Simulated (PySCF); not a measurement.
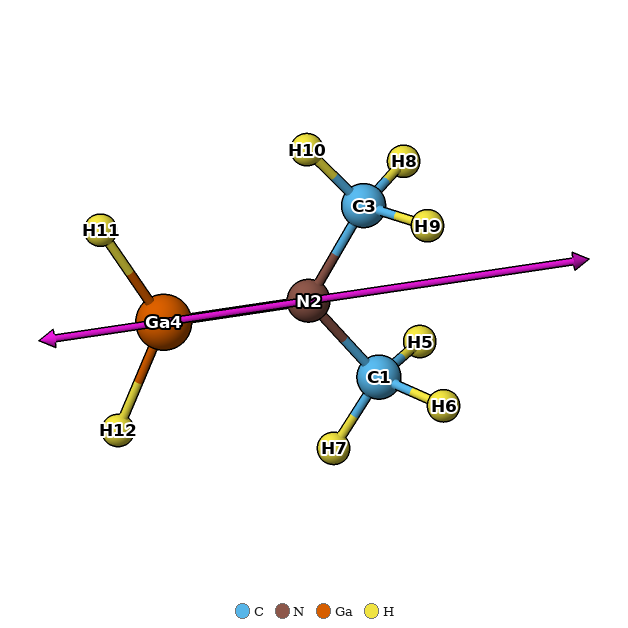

The double arrow shows the direction of the transition dipole to excited singlet state 1 (its length means nothing). The geometry was computed by an optimisation with PBE0-D3(BJ)/def2-SVP. No frequency run is at hand to confirm it as a minimum. Properties computed with TDDFT LDA/def2-SVPD, vertical, gas phase, core orbitals frozen in the response (PySCF 2.14.0).

### How is the transition polarised?

Nearly parallel to the N2–Ga4 bond.

### Give its energy, strength and character.

4.31 eV (288 nm), oscillator strength 0.16, mainly HOMO → LUMO (weight 0.97); transition dipole 3.15 D.

Timing: the TDDFT LDA/def2-SVPD run behind this (12 atoms in its input) took 39 s of wall time on one thread (processor not recorded).
